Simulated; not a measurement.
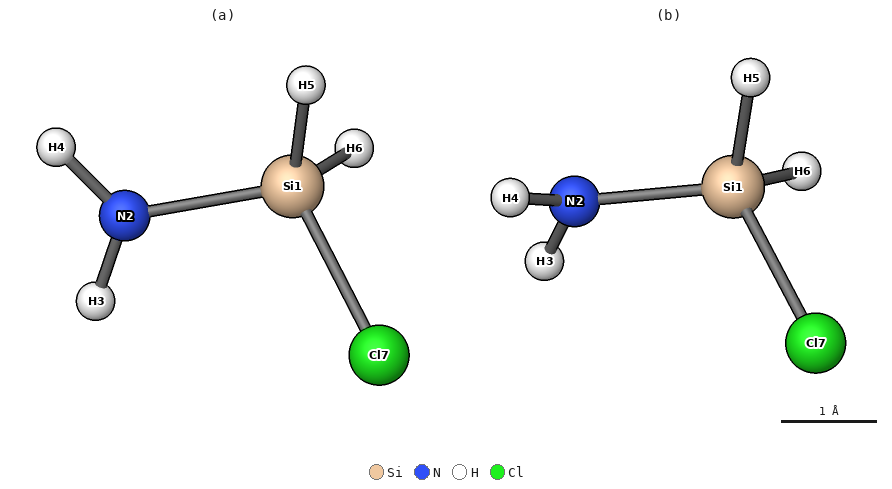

The structure of SiNH4Cl before (left) and after (right) a relaxation, at one scale.

The picture is a ball-and-stick view, seen at a tilt.

The run prepares the start of a later molecular dynamics calculation, from a guessed geometry.

The calculation used RKS r2SCANh-D4/def2-SVP. Set-up: no spin polarisation; force threshold 0.02 eV/Å; at most 40 steps.

What changed between the two?

Answer. The energy falls by 44.3 kJ/mol in 7 geometry steps. The largest force component goes from 2.8 to 0.01 eV/Å. The largest move after the best rigid fit is that of H4, 0.67 Å. Largest moves by element: H 0.67 Å, Cl 0.24 Å, N 0.17 Å, Si 0.07 Å. Some distances before and after: Si1–N2 1.820 → 1.711 Å, N2–H3 1.060 → 1.014 Å, Si1–Cl7 2.128 → 2.090 Å, Si1–H5 1.460 → 1.482 Å. Bond angles that change, for instance: H3–N2–H4 120.0° → 110.6°, N2–Si1–Cl7 109.5° → 115.1°, H5–Si1–H6 109.5° → 113.1°. Cost: 17 s on 2 threads of Intel(R) Xeon(R) Platinum 8259CL CPU @ 2.50GHz (Skylake/Cascade Lake), with other jobs on the host, peak memory 0.17 GiB.
